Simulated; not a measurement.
# Screening of a field by 12 layers of SrTe(110)

12 layers of SrTe(110) in a weak electric field along the normal (PBEsol in the unnamed code), with the atoms held in place. The curve is the change of the local field over that of the applied one, averaged over planes and then over 2.4 Å along z; ticks mark the 12 atomic layers.

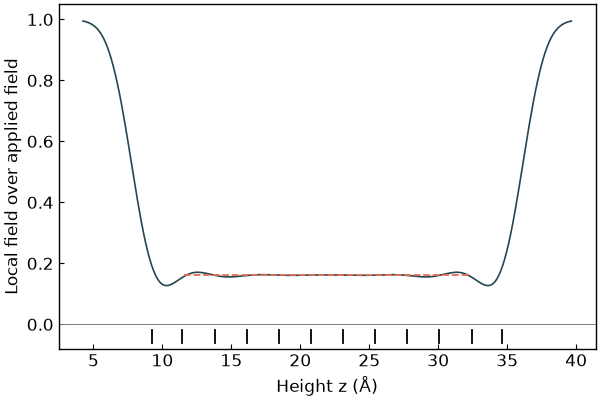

At the edges of the plot the field comes close to the applied one. In the middle it averages 0.16 of the applied field (dashed), whose inverse, about 6.2, is a rough figure for the permittivity of the interior across the layers, from the electrons alone since the atoms are held.

Values given without a source come from calculations.

Wall times in the study that this comes from, which may hold more runs than are used here (unnamed code, SCF, PBEsol, SrTe, 24 atoms, k-mesh 6×4×1, cutoff 420 eV): 2 runs, 4.1 min each, on 4 threads of Arm Neoverse V1, shared host.
